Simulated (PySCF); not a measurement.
# CCl$_{3}$F: what the fields show

Input file:

```
{"job": {"xc": "KT2", "basis": {"default": "pcJ-1", "Cl": "us-pcJ-1"}, "rel": "so", "kind": "hnmr"}, "charge": 0, "multiplicity": 1}
F      0.060305    -0.141039     1.396058
C      0.004642    -0.006315     0.066724
Cl    -0.457934     1.660563    -0.312646
Cl     1.602752    -0.370613    -0.603874
Cl    -1.201142    -1.139743    -0.563447
```

Command:

```sh
OMP_NUM_THREADS=1 python heavy_run.py task.json out
```

Geometry: GFN2-xTB.

Theory: PySCF 2.14.0, KT2/pcJ-1 Cl:us-pcJ-1, SCF density, gas phase, X2C.

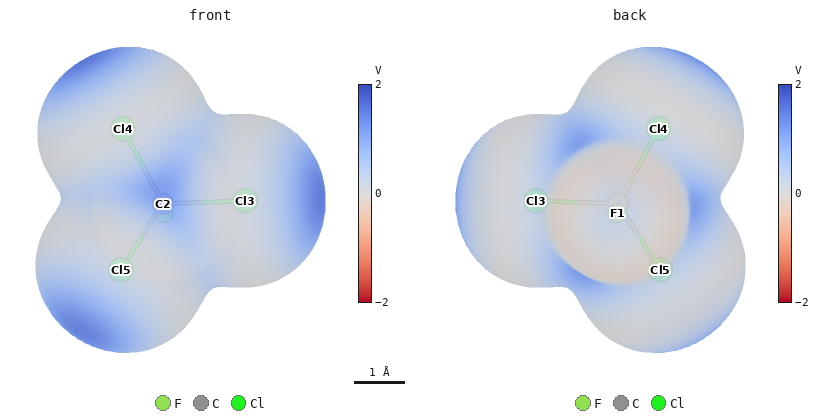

Figure 1. The molecular electrostatic potential painted on the density surface at 0.004 e/bohr³, seen at a tilt and from behind; the colour scale runs from red (negative) to blue (positive).

### Describe the electrostatic potential map.

The most negative region (about −0.1 V) lies over F1, the most positive (about +1.5 V) over Cl3, Cl4 and Cl5. Cl3 shows a σ-hole: about +1.5 V at the tip opposite its bond, against about 0.0 V on its flanks. Cl4 shows a σ-hole: about +1.5 V at the tip opposite its bond, against about 0.0 V on its flanks. Cl5 shows a σ-hole: about +1.5 V at the tip opposite its bond, against about +0.1 V on its flanks.

### How polar is the molecule by this calculation?

Its dipole moment is 0.36 D.

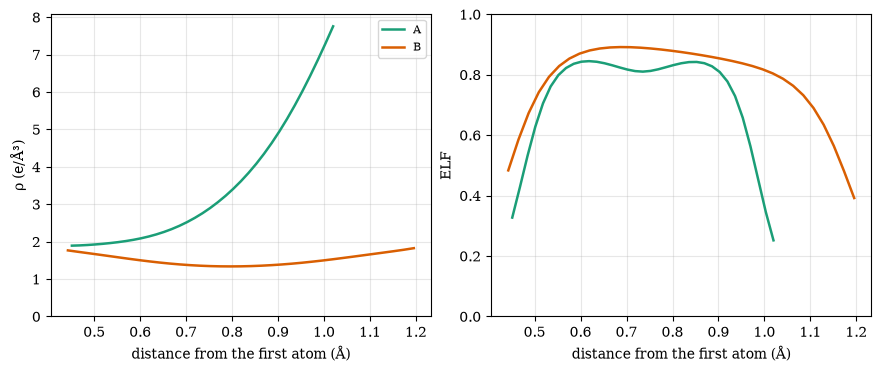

Figure 2. Total electron density and ELF along straight lines between neighbouring atoms. The curves leave out the atomic cores.

### Which curve belongs to which contact (C–Cl and C–F)? The first atom named is at distance zero.

Curve A: C–F (1.34 Å): ρ at the midpoint is about 2.3 e/Å³; the ELF peaks at about 0.85 between the atoms: a polar covalent bond. Curve B: C–Cl (1.77 Å): ρ at the midpoint is about 1.4 e/Å³; the ELF peaks at about 0.90 between the atoms (a covalent bond).

The KT2/pcJ-1 Cl:us-pcJ-1 NMR shielding run behind this (5 atoms in its input) took 22 s (wall time) on one thread of Intel Xeon Platinum 8375C, with a peak memory of 0.91 GiB. The host was shared with other jobs.
